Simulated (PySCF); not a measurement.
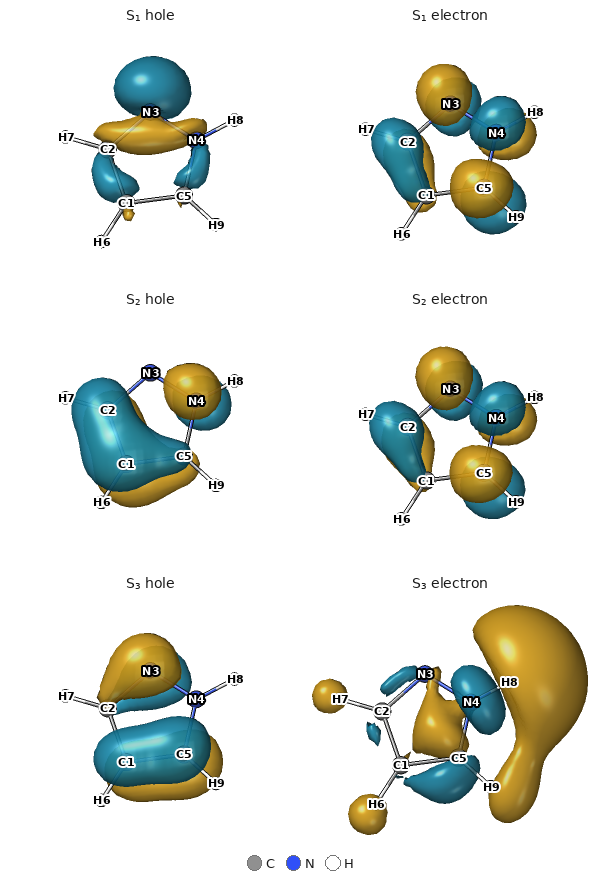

C3H4N2, SMILES `c1cn[nH]c1`. Leading natural transition orbitals (TDA singlet states).

Method: B3LYP/6-31G*; geometry: GFN2-xTB; program: PySCF. No frequency check shows the geometry to be a minimum. Without diffuse functions Rydberg states are missing, so the states' numbers hold for this basis only.

The calculation's input:

```python
import numpy as np
from pyscf import gto, scf, dft, tdscf
from pyscf.scf import atom_ks, atom_hf
from scipy.linalg import block_diag

def solve(mol, dm0=None, hcore=None):
    mf = (dft.UKS if mol.spin else dft.RKS)(mol, xc='b3lyp')
    mf.grids.level = 3
    mf = mf.density_fit(auxbasis='def2-universal-jkfit')
    mf.conv_tol, mf.max_cycle = 1e-8, 80
    if hcore is not None:
        mf.get_hcore = lambda *args: hcore
    mf.kernel(dm0)
    if not mf.converged:
        mf = mf.newton().run(mf.mo_coeff, mf.mo_occ, max_cycle=30)
    assert mf.converged, 'SCF not converged'
    return mf

mol = gto.M(atom='''
C      0.72207     0.94657     0.00000
C      1.08394    -0.40937     0.00000
N      0.01842    -1.18395     0.00000
N     -1.02381    -0.35949     0.00000
C     -0.65170     0.93694     0.00000
H      1.37184     1.79692     0.00000
H      2.06599    -0.83797     0.00000
H     -1.95915    -0.73409     0.00000
H     -1.36685     1.73438     0.00000
''', basis='6-31g*', charge=0, spin=0, verbose=4)
mf = solve(mol)
td = mf.TDA()
td.nstates, td.singlet, td.conv_tol = 4, True, 1e-5
td.kernel()
td.analyze()
x, y = np.array([p[0] for p in td.xy]), np.array([p[1] + 0 * p[0] for p in td.xy])
f, mu = td.oscillator_strength(), td.transition_dipole()
nto = [td.get_nto(state=i + 1, verbose=4) for i in range(len(td.e))]
# spherically averaged free atoms, for the promolecule
atm = atom_ks.get_atm_nrks(mol, xc='b3lyp')
pro = block_diag(*[(atm[a[0]][2] * atm[a[0]][3]) @ atm[a[0]][2].T for a in mol._atom])
np.savez('result.npz', e=td.e, f=f, ok=td.converged, w=[n[0] for n in nto], nto=[n[1] for n in nto], x=x, y=y, c=mf.mo_coeff, occ=mf.mo_occ, eps=mf.mo_energy, pro=pro, mu=mu)
```

Run with:

```sh
OMP_NUM_THREADS=1 python input.py
```

The run took 20 s on 1 thread of AMD EPYC 9R45 96-Core Processor (Zen 5) (shared host), peak memory 0.48 GiB.

Describe these excited states.

Answer. By state:
- S₁: 6.99 eV (177 nm), f = 0.010, n → π*; the leading pair carries 100 %; hole on N3 (68 %), C2 (10 %) and N4 (8 %), electron on N3 (26 %), C5 (24 %) and N4 (21 %); their centroids lie 1.0 Å apart.
- S₂: 7.12 eV (174 nm), f = 0.041, π → π*; the leading pair carries 72 %; hole on C1 (30 %), C2 (21 %) and N4 (16 %), electron on N3 (23 %), C5 (21 %) and C2 (18 %) (shares are of the whole state, not of the leading pair alone); their centroids lie 0.3 Å apart.
- S₃: 7.62 eV (163 nm), f = 0.000 (very weak), π → σ*, charge transfer, whose energy this functional puts too low; the leading pair carries 100 %; hole on C5 (31 %), N3 (30 %) and C1 (23 %), electron on H8 (51 %), N4 (23 %) and C5 (7 %); their centroids lie 1.8 Å apart.
